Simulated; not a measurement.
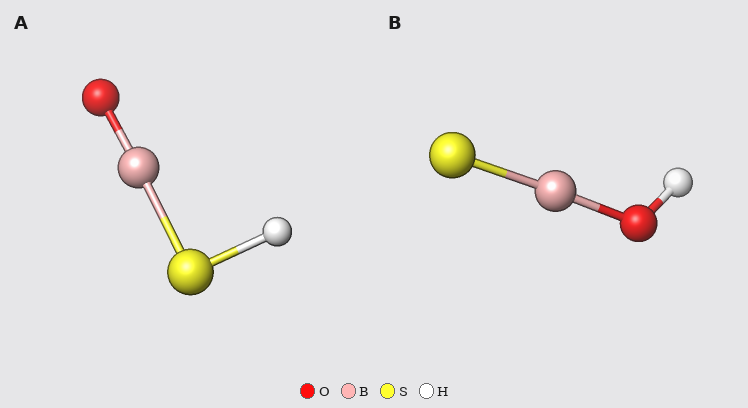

2 stationary structures of one formula. Geometries: PBE0-D4/def2-TZVP. Electronic energies: PBE-D4/def2-TZVPP, without zero-point energy. No frequency run is at hand to confirm each as a minimum.

> Rank them by energy, lowest first.

B is lowest; A lies 1.6 kcal/mol above it.

Give E(B) − E(A) in kcal/mol at these levels too: r2SCAN-D4/def2-TZVPP; PBE-D4/def2-TZVPP; PBE0-D4/def2-TZVPP; B3LYP-D4/def2-TZVPP; ωB97M-V/def2-TZVPP; RHF-CCSD(T) (frozen core)/def2-TZVPP; PBE0-D4/def2-TZVP.

```
                               level  E(B) − E(A) (kcal/mol)
                r2SCAN-D4/def2-TZVPP                    −3.5
                   PBE-D4/def2-TZVPP                    −1.6
                  PBE0-D4/def2-TZVPP                    −3.4
                 B3LYP-D4/def2-TZVPP                    −2.1
                  ωB97M-V/def2-TZVPP                    −2.3
RHF-CCSD(T) (frozen core)/def2-TZVPP                    −1.8
                   PBE0-D4/def2-TZVP                    −2.8
```

Cost: 14 timed runs behind this (inputs of 4 atoms) took 0.96 to 9 s of wall time each (median 1.9 s), on 2 threads of Arm Neoverse V1. Among them: PBE-D4/def2-TZVPP (2 runs), 1.1 s each; PBE0-D4/def2-TZVP (2 runs), 7 to 9 s each. This isn't a like-for-like benchmark. The hosts were shared, so the times are rough. The program was a development build.
